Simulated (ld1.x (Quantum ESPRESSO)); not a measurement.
# Tc: related potentials compared, part 2 of 2

One potential is built and tested. Then a few of its settings are changed, to learn what that costs or gains.

ld1.x (Quantum ESPRESSO) 7.5; first potential PBE, scalar-relativistic. The steps go on from the part before.

## Step 3: Transferability test

Input file Tc.test.in:

```
 &input
   title='Tc', zed=43., rel=1, dft='PBE', iswitch=2,
   config='[Kr] 4d5 5s2 5p0'
 /
 &test
   file_pseudo='Tc.UPF', nconf=8,
   configts(1)='4s2 4p6 4d5 5s2 5p0',
   configts(2)='4s2 4p6 4d5 5s1 5p0',
   configts(3)='4s2 4p6 4d5 5s0 5p0',
   configts(4)='4s2 4p6 4d4 5s0 5p0',
   configts(5)='4s2 4p6 4d5.5 5s1.5 5p0',
   configts(6)='4s2 4p6 4d4 5s2 5p1',
   configts(7)='4s2 4p6 4d5 5s0 5p2',
   configts(8)='4s2 4p6 4d6 5s1 5p0'
 /
```

Started as:

```
ld1.x < Tc.test.in > Tc.test.out
```

Tc.test.out, the pseudopotential blocks:

```text
     ---------------------- Testing the pseudopotential ----------------------

     Tc
     scalar relativistic calculation

     atomic number is 43.00   valence charge is 15.00
     dft =PBE   lsd =0 sic =0 latt =0  beta=0.20 tr2=1.0E-14
     mesh =1231 r(mesh) = 100.86670 xmin = -7.00 dx = 0.01250

     n l     nl             e AE (Ry)        e PS (Ry)    De AE-PS (Ry)
     1 0     4S   1( 2.00)       -5.39325       -5.39320       -0.00006
     2 1     4P   1( 6.00)       -3.33261       -3.33256       -0.00005
     3 2     4D   1( 5.00)       -0.48964       -0.48962       -0.00003
     2 0     5S   1( 2.00)       -0.37064       -0.37063       -0.00001
     3 1     5P   1( 0.00)       -0.10285       -0.10285       -0.00000

     eps = 4.7E-15  iter =  6

     Etot =   -8571.189731 Ry,   -4285.594865 Ha, -116616.977176 eV
     Etotps =  -179.756736 Ry,     -89.878368 Ha,   -2445.714984 eV

     Ekin =      60.304340 Ry,      30.152170 Ha,     820.482346 eV
     Encl =    -356.514656 Ry,    -178.257328 Ha,   -4850.628998 eV
     Ehrt =     132.540881 Ry,      66.270440 Ha,    1803.310552 eV
     Ecxc =     -37.476952 Ry,     -18.738476 Ha,    -509.899909 eV
     (Ecc =     -17.702112 Ry,      -8.851056 Ha,    -240.849507 eV)
     Epseu=      21.389651 Ry,      10.694825 Ha,     291.021024 eV

     ---------------------- End of pseudopotential test ----------------------

     ---------------------- Testing the pseudopotential ----------------------

     Tc
     scalar relativistic calculation

     atomic number is 43.00   valence charge is 15.00
     dft =PBE   lsd =0 sic =0 latt =0  beta=0.20 tr2=1.0E-14
     mesh =1231 r(mesh) = 100.86670 xmin = -7.00 dx = 0.01250

     n l     nl             e AE (Ry)        e PS (Ry)    De AE-PS (Ry)
     1 0     4S   1( 2.00)       -5.94928       -5.94982        0.00054
     2 1     4P   1( 6.00)       -3.88973       -3.89007        0.00034
     3 2     4D   1( 5.00)       -1.03602       -1.03597       -0.00005
     2 0     5S   1( 1.00)       -0.83742       -0.83751        0.00009
     3 1     5P   1( 0.00)       -0.50476       -0.50461       -0.00015

     eps = 3.9E-15  iter = 13

     Etot =   -8570.590496 Ry,   -4285.295248 Ha, -116608.824173 eV
     Etotps =  -179.157372 Ry,     -89.578686 Ha,   -2437.560225 eV
     dEtot_ae =       0.599235 Ry
     dEtot_ps =       0.599364 Ry,   Delta E=      -0.000129 Ry

     Ekin =      60.059771 Ry,      30.029886 Ha,     817.154813 eV
     Encl =    -348.144147 Ry,    -174.072073 Ha,   -4736.742422 eV
     Ehrt =     124.549351 Ry,      62.274675 Ha,    1694.580247 eV
     Ecxc =     -37.116283 Ry,     -18.558142 Ha,    -504.992762 eV
     (Ecc =     -17.702112 Ry,      -8.851056 Ha,    -240.849507 eV)
     Epseu=      21.493936 Ry,      10.746968 Ha,     292.439899 eV

     ---------------------- End of pseudopotential test ----------------------

     ---------------------- Testing the pseudopotential ----------------------

     Tc
     scalar relativistic calculation

     atomic number is 43.00   valence charge is 15.00
     dft =PBE   lsd =0 sic =0 latt =0  beta=0.20 tr2=1.0E-14
     mesh =1231 r(mesh) = 100.86670 xmin = -7.00 dx = 0.01250

     n l     nl             e AE (Ry)        e PS (Ry)    De AE-PS (Ry)
     1 0     4S   1( 2.00)       -6.58649       -6.58829        0.00180
     2 1     4P   1( 6.00)       -4.52668       -4.52798        0.00130
     3 2     4D   1( 5.00)       -1.65381       -1.65396        0.00015
     2 0     5S   1( 0.00)       -1.35329       -1.35386        0.00056
     3 1     5P   1( 0.00)       -0.96265       -0.96211       -0.00055

     eps = 7.9E-16  iter = 20

     Etot =   -8569.498933 Ry,   -4284.749466 Ha, -116593.972699 eV
     Etotps =  -178.065369 Ry,     -89.032684 Ha,   -2422.702763 eV
     dEtot_ae =       1.690798 Ry
     dEtot_ps =       1.691367 Ry,   Delta E=      -0.000569 Ry

     Ekin =      59.501327 Ry,      29.750664 Ha,     809.556802 eV
     Encl =    -338.458784 Ry,    -169.229392 Ha,   -4604.966355 eV
     Ehrt =     115.996173 Ry,      57.998087 Ha,    1578.208336 eV
     Ecxc =     -36.723460 Ry,     -18.361730 Ha,    -499.648122 eV
     (Ecc =     -17.702112 Ry,      -8.851056 Ha,    -240.849507 eV)
     Epseu=      21.619375 Ry,      10.809687 Ha,     294.146577 eV

     ---------------------- End of pseudopotential test ----------------------

     ---------------------- Testing the pseudopotential ----------------------

     Tc
     scalar relativistic calculation

     atomic number is 43.00   valence charge is 15.00
     dft =PBE   lsd =0 sic =0 latt =0  beta=0.20 tr2=1.0E-14
     mesh =1231 r(mesh) = 100.86670 xmin = -7.00 dx = 0.01250

     n l     nl             e AE (Ry)        e PS (Ry)    De AE-PS (Ry)
     1 0     4S   1( 2.00)       -7.61964       -7.61997        0.00033
     2 1     4P   1( 6.00)       -5.54023       -5.54092        0.00069
     3 2     4D   1( 4.00)       -2.58376       -2.58357       -0.00019
     2 0     5S   1( 0.00)       -2.04005       -2.04132        0.00126
     3 1     5P   1( 0.00)       -1.57145       -1.56990       -0.00155

     eps = 5.7E-15  iter = 12

     Etot =   -8567.389098 Ry,   -4283.694549 Ha, -116565.266936 eV
     Etotps =  -175.955391 Ry,     -87.977695 Ha,   -2393.995052 eV
     dEtot_ae =       3.800633 Ry
     dEtot_ps =       3.801345 Ry,   Delta E=      -0.000712 Ry

     Ekin =      57.655132 Ry,      28.827566 Ha,     784.438028 eV
     Encl =    -322.389378 Ry,    -161.194689 Ha,   -4386.330946 eV
     Ehrt =     103.390131 Ry,      51.695065 Ha,    1406.694389 eV
     Ecxc =     -35.787769 Ry,     -17.893885 Ha,    -486.917403 eV
     (Ecc =     -17.702112 Ry,      -8.851056 Ha,    -240.849507 eV)
     Epseu=      21.176494 Ry,      10.588247 Ha,     288.120879 eV

     ---------------------- End of pseudopotential test ----------------------

     ---------------------- Testing the pseudopotential ----------------------

     Tc
     scalar relativistic calculation

     atomic number is 43.00   valence charge is 15.00
     dft =PBE   lsd =0 sic =0 latt =0  beta=0.20 tr2=1.0E-14
     mesh =1231 r(mesh) = 100.86670 xmin = -7.00 dx = 0.01250

     n l     nl             e AE (Ry)        e PS (Ry)    De AE-PS (Ry)
     1 0     4S   1( 2.00)       -5.27651       -5.27728        0.00077
     2 1     4P   1( 6.00)       -3.22180       -3.22224        0.00045
     3 2     4D   1( 5.50)       -0.40578       -0.40573       -0.00004
     2 0     5S   1( 1.50)       -0.33775       -0.33777        0.00002
     3 1     5P   1( 0.00)       -0.08682       -0.08675       -0.00007

     eps = 5.6E-15  iter = 12

     Etot =   -8571.236354 Ry,   -4285.618177 Ha, -116617.611511 eV
     Etotps =  -179.803268 Ry,     -89.901634 Ha,   -2446.348091 eV
     dEtot_ae =      -0.046623 Ry
     dEtot_ps =      -0.046532 Ry,   Delta E=      -0.000090 Ry

     Ekin =      60.628009 Ry,      30.314005 Ha,     824.886086 eV
     Encl =    -358.333205 Ry,    -179.166603 Ha,   -4875.371625 eV
     Ehrt =     133.988679 Ry,      66.994340 Ha,    1823.008853 eV
     Ecxc =     -37.631481 Ry,     -18.815740 Ha,    -512.002376 eV
     (Ecc =     -17.702112 Ry,      -8.851056 Ha,    -240.849507 eV)
     Epseu=      21.544729 Ry,      10.772365 Ha,     293.130972 eV

     ---------------------- End of pseudopotential test ----------------------

     ---------------------- Testing the pseudopotential ----------------------

     Tc
     scalar relativistic calculation

     atomic number is 43.00   valence charge is 15.00
     dft =PBE   lsd =0 sic =0 latt =0  beta=0.20 tr2=1.0E-14
     mesh =1231 r(mesh) = 100.86670 xmin = -7.00 dx = 0.01250

     n l     nl             e AE (Ry)        e PS (Ry)    De AE-PS (Ry)
     1 0     4S   1( 2.00)       -5.75437       -5.75342       -0.00095
     2 1     4P   1( 6.00)       -3.67918       -3.67881       -0.00037
     3 2     4D   1( 4.00)       -0.77098       -0.77071       -0.00026
     2 0     5S   1( 2.00)       -0.50191       -0.50208        0.00017
     3 1     5P   1( 1.00)       -0.18461       -0.18444       -0.00016

     eps = 8.5E-15  iter = 21

     Etot =   -8570.704208 Ry,   -4285.352104 Ha, -116610.371296 eV
     Etotps =  -179.271386 Ry,     -89.635693 Ha,   -2439.111462 eV
     dEtot_ae =       0.485523 Ry
     dEtot_ps =       0.485350 Ry,   Delta E=       0.000173 Ry

     Ekin =      60.040976 Ry,      30.020488 Ha,     816.899094 eV
     Encl =    -350.663615 Ry,    -175.331808 Ha,   -4771.021537 eV
     Ehrt =     128.028092 Ry,      64.014046 Ha,    1741.910935 eV
     Ecxc =     -37.013291 Ry,     -18.506646 Ha,    -503.591483 eV
     (Ecc =     -17.702112 Ry,      -8.851056 Ha,    -240.849507 eV)
     Epseu=      20.336452 Ry,      10.168226 Ha,     276.691529 eV

     ---------------------- End of pseudopotential test ----------------------

     ---------------------- Testing the pseudopotential ----------------------

     Tc
     scalar relativistic calculation

     atomic number is 43.00   valence charge is 15.00
     dft =PBE   lsd =0 sic =0 latt =0  beta=0.20 tr2=1.0E-14
     mesh =1231 r(mesh) = 100.86670 xmin = -7.00 dx = 0.01250

     n l     nl             e AE (Ry)        e PS (Ry)    De AE-PS (Ry)
     1 0     4S   1( 2.00)       -5.59784       -5.60202        0.00418
     2 1     4P   1( 6.00)       -3.53746       -3.54088        0.00342
     3 2     4D   1( 5.00)       -0.67919       -0.68032        0.00112
     2 0     5S   1( 0.00)       -0.49401       -0.49526        0.00124
     3 1     5P   1( 2.00)       -0.19671       -0.19659       -0.00012

     eps = 7.3E-15  iter = 12

     Etot =   -8570.622968 Ry,   -4285.311484 Ha, -116609.265980 eV
     Etotps =  -179.188807 Ry,     -89.594404 Ha,   -2437.987923 eV
     dEtot_ae =       0.566762 Ry
     dEtot_ps =       0.567929 Ry,   Delta E=      -0.001166 Ry

     Ekin =      60.987013 Ry,      30.493506 Ha,     829.770577 eV
     Encl =    -353.035650 Ry,    -176.517825 Ha,   -4803.294710 eV
     Ehrt =     129.660362 Ry,      64.830181 Ha,    1764.119097 eV
     Ecxc =     -37.249910 Ry,     -18.624955 Ha,    -506.810843 eV
     (Ecc =     -17.702112 Ry,      -8.851056 Ha,    -240.849507 eV)
     Epseu=      20.449378 Ry,      10.224689 Ha,     278.227956 eV

     ---------------------- End of pseudopotential test ----------------------

     ---------------------- Testing the pseudopotential ----------------------

     Tc
     scalar relativistic calculation

     atomic number is 43.00   valence charge is 15.00
     dft =PBE   lsd =0 sic =0 latt =0  beta=0.20 tr2=1.0E-14
     mesh =1231 r(mesh) = 100.86670 xmin = -7.00 dx = 0.01250

     n l     nl             e AE (Ry)        e PS (Ry)    De AE-PS (Ry)
     1 0     4S   1( 2.00)       -5.16906       -5.17051        0.00144
     2 1     4P   1( 6.00)       -3.11947       -3.12032        0.00085
     3 2     4D   1( 6.00)       -0.32877       -0.32869       -0.00008
     2 0     5S   1( 1.00)       -0.30646       -0.30652        0.00006
     3 1     5P   1( 0.00)       -0.07179       -0.07168       -0.00011

     eps = 3.8E-15  iter = 12

     Etot =   -8571.258782 Ry,   -4285.629391 Ha, -116617.916660 eV
     Etotps =  -179.825580 Ry,     -89.912790 Ha,   -2446.651657 eV
     dEtot_ae =      -0.069051 Ry
     dEtot_ps =      -0.068844 Ry,   Delta E=      -0.000207 Ry

     Ekin =      60.925801 Ry,      30.462901 Ha,     828.937755 eV
     Encl =    -359.991177 Ry,    -179.995588 Ha,   -4897.929478 eV
     Ehrt =     135.347702 Ry,      67.673851 Ha,    1841.499297 eV
     Ecxc =     -37.774861 Ry,     -18.887431 Ha,    -513.953172 eV
     (Ecc =     -17.702112 Ry,      -8.851056 Ha,    -240.849507 eV)
     Epseu=      21.666955 Ry,      10.833477 Ha,     294.793941 eV

     ---------------------- End of pseudopotential test ----------------------
```

Excitation and ionisation energies from 4s2 4p6 4d5 5s2 5p0, with the error of the potential.

| valence configuration | charge | ΔE all-electron (eV) | error AE − PS (meV) |
| --- | --- | --- | --- |
| 4s2 4p6 4d5 5s1 5p0 | +1 | 8.153 | -1.8 |
| 4s2 4p6 4d5 5s0 5p0 | +2 | 23.004 | -7.7 |
| 4s2 4p6 4d4 5s0 5p0 | +3 | 51.710 | -9.7 |
| 4s2 4p6 4d5.5 5s1.5 5p0 | 0 | -0.634 | -1.2 |
| 4s2 4p6 4d4 5s2 5p1 | 0 | 6.606 | +2.4 |
| 4s2 4p6 4d5 5s0 5p2 | 0 | 7.711 | -16 |
| 4s2 4p6 4d6 5s1 5p0 | 0 | -0.939 | -2.8 |

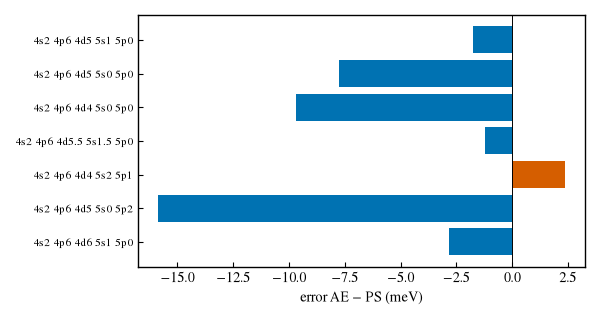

Error of the potential in each test configuration.

## Step 4: Scattering by logarithmic derivatives

Taken from the files of the generation run. The phase is arctan(r·u′/u) with u = r·R, unwrapped, with energies in Ry. A pole is an energy at which the radial function vanishes at the test radius. The pseudo phase is shifted by a multiple of π to meet the all-electron one at the reference energy. Levels narrower than the energy grid can be missing from the poles. Left out: p, where the overlap operator is not positive , so their phases aren't trusted. The last column is the largest difference on the grid between −1 and +1 Ry.

| channel | radius (bohr) | reference (Ry) | poles AE | poles PS | window around the reference with phases within 0.05 rad (Ry) | largest difference near zero (rad) |
| --- | --- | --- | --- | --- | --- | --- |
| s | 1.86 | -0.37 | -4.88 | -4.88 | below 2.7 | 0.001 |
| d | 1.86 | -0.49 | 1.36 | 1.36 | the whole range | 0.000 |

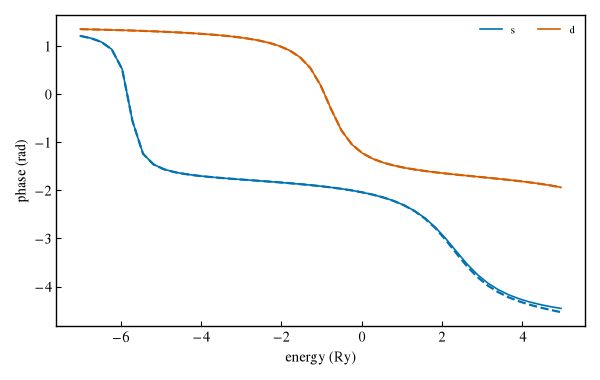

Phases by channel: all-electron solid, pseudo dashed.

## Step 5: Cutoff and ghost test in a Bessel basis

This step uses the generator's waves and projectors in a separate script. Basis: spherical Bessel functions vanishing at 20 bohr, q² up to the cutoff; potential fixed at the reference.

No cutoffs are read. The overlap operator is not positive in p (lowest eigenvalue -0.006), so the test is not defined there. The ghost test is not conclusive.

## Step 6: Changed: waves 4d channel at 0.3 Ry: rcut 1.10, rcutus 1.40 bohr; local potential all-electron …

In full, the change is: waves 4d channel at 0.3 Ry: rcut 1.10, rcutus 1.40 bohr; local potential all-electron potential smoothed inside 1.05 bohr (lloc = -1).

Input file Tc.in:

```
 &input
   title='Tc', zed=43., rel=1, dft='PBE', iswitch=3,
   config='[Kr] 4d5 5s2 5p0',
   nld=3, rlderiv=1.85, eminld=-7.0, emaxld=5.0, deld=0.02
 /
 &inputp
   pseudotype=3, tm=.true., lloc=-1, rcloc=1.05,
   nlcc=.true.,
   which_augfun='PSQ', rmatch_augfun_nc=.true.,
   file_pseudopw='Tc.UPF', file_wfcaegen='ae.wfc', file_wfcncgen='nc.wfc', file_beta='beta', file_chi='chi', file_wfcusgen='us.wfc'
 /
6
4S  1  0   2.00   0.00  1.35  1.50  0.0
5S  2  0   2.00   0.00  1.35  1.50  0.0
4P  2  1   6.00   0.00  1.55  1.70  0.0
5P  3  1   0.00   0.00  1.55  1.70  0.0
4D  3  2   5.00   0.00  1.10  1.40  0.0
4D  3  2   0.00   0.30  1.10  1.40  0.0
 &test
   configts(1)='4s2 4p6 4d5 5s2 5p0'
 /
```

Started as:

```
ld1.x < Tc.in > Tc.out
```

Output in Tc.out (without the banner and most projector matrices):

```text
     Program LD1 v.7.5
     [... all-electron run as in step 2 ...]


     --------------------- Generating US pseudopotential ---------------------

      Generating local potential from pseudized AE potential:
      Matching radius rcloc =   1.0500

      Local pseudo, rcloc= 1.040 Estimated cut-off energy=    22.79 Ry

      Computing core charge for nlcc:

       r > 0.69 : true rho core
       r < 0.69 : rho core = a sin(br)/r    a=  31.10  b=   3.93

      Integrated core pseudo-charge :   6.94
      Wfc-us  4S rcutus= 1.513  Estimated cut-off energy=    23.25 Ry
      Wfc-us  5S rcutus= 1.513  Estimated cut-off energy=    44.80 Ry
      Wfc-us  4P rcutus= 1.714  Estimated cut-off energy=    28.60 Ry
      Wfc-us  5P rcutus= 1.714  Estimated cut-off energy=    51.27 Ry
      Wfc-us  4D rcutus= 1.403  Estimated cut-off energy=    56.92 Ry
      Wfc-us  4D rcutus= 1.403  Estimated cut-off energy=    58.69 Ry

     Q pseudized with Bessel functions
     Expected ecutrho=     320.2738 due to l1=  2   l2=  2

     ------------------- End of pseudopotential generation -------------------

     [... all-electron run as in step 2 ...]


     Computing logarithmic derivative in   1.85906
     Computing logarithmic derivative in   1.85906
     Computing the partial wave expansion
     R is outside the sphere for l=    0 j= 0.00
     R is outside the sphere for l=    0 j= 0.00
     R is outside the sphere for l=    1 j= 0.00
     R is outside the sphere for l=    1 j= 0.00
     R is outside the sphere for l=    2 j= 0.00
     R is outside the sphere for l=    2 j= 0.00

     ---------------------- Testing the pseudopotential ----------------------

     Tc
     scalar relativistic calculation

     atomic number is 43.00   valence charge is 15.00
     dft =PBE   lsd =0 sic =0 latt =0  beta=0.20 tr2=1.0E-14
     mesh =1231 r(mesh) = 100.86670 xmin = -7.00 dx = 0.01250

     n l     nl             e AE (Ry)        e PS (Ry)    De AE-PS (Ry)
     1 0     4S   1( 2.00)       -5.39325       -5.39318       -0.00007
     2 1     4P   1( 6.00)       -3.33261       -3.33255       -0.00006
     3 2     4D   1( 5.00)       -0.48964       -0.48962       -0.00003
     2 0     5S   1( 2.00)       -0.37064       -0.37063       -0.00002
     3 1     5P   1( 0.00)       -0.10285       -0.10285        0.00000

     eps = 6.3E-15  iter =  9

     Etot =   -8571.189731 Ry,   -4285.594865 Ha, -116616.977176 eV
     Etotps =  -179.756738 Ry,     -89.878369 Ha,   -2445.715018 eV

     Ekin =      60.306973 Ry,      30.153487 Ha,     820.518170 eV
     Encl =    -360.306906 Ry,    -180.153453 Ha,   -4902.225189 eV
     Ehrt =     132.540886 Ry,      66.270443 Ha,    1803.310617 eV
     Ecxc =     -37.477183 Ry,     -18.738591 Ha,    -509.903046 eV
     (Ecc =     -17.702112 Ry,      -8.851056 Ha,    -240.849507 eV)
     Epseu=      25.179491 Ry,      12.589746 Ha,     342.584429 eV

     ---------------------- End of pseudopotential test ----------------------
```

It took 2.6 s on 1 thread, shared host. This counts the later configuration tests of the new file too.

The test run was repeated on this file; only its results are given.

Excitation and ionisation energies from 4s2 4p6 4d5 5s2 5p0, with the error of the potential.

| valence configuration | charge | ΔE all-electron (eV) | error AE − PS (meV) |
| --- | --- | --- | --- |
| 4s2 4p6 4d5 5s1 5p0 | +1 | 8.153 | -1.7 |
| 4s2 4p6 4d5 5s0 5p0 | +2 | 23.004 | -7.7 |
| 4s2 4p6 4d4 5s0 5p0 | +3 | 51.710 | -9.1 |
| 4s2 4p6 4d5.5 5s1.5 5p0 | 0 | -0.634 | -1.2 |
| 4s2 4p6 4d4 5s2 5p1 | 0 | 6.606 | +2.9 |
| 4s2 4p6 4d5 5s0 5p2 | 0 | 7.711 | -16 |
| 4s2 4p6 4d6 5s1 5p0 | 0 | -0.939 | -2.7 |

Compared with the first run, the largest test error stays at -16 meV and the overlap operator is still not positive definite.

## Step 7: Results

This closing draws on all 2 parts.

No cutoffs could be read for these potentials. Test errors are all-electron less pseudo. The phase difference is the largest within 1 Ry of zero, over the channels with partial waves.

| change | outcome | bound ghosts | largest test error (meV) | phase difference near zero (rad) | lowest overlap eigenvalue (Bessel basis) |
| --- | --- | --- | --- | --- | --- |
| first potential | generated, overlap not positive | not determined | -16 | 0.001 | -0.006 |
| waves 4d channel at 0.3 Ry: rcut 1.10, rcutus 1.40 bohr; local potential all-electron potential smoothed inside 1.05 bohr (lloc = -1) | generated, overlap not positive | not determined | -16 | 0.002 | -0.035 |

The first potential by itself. The overlap operator is not positive definite in p, so a plane-wave run would break down once the basis is large enough. By total energies transferability is good: the largest error is 16 meV on 7.7 eV, for 4s2 4p6 4d5 5s0 5p2. No cutoffs are read.
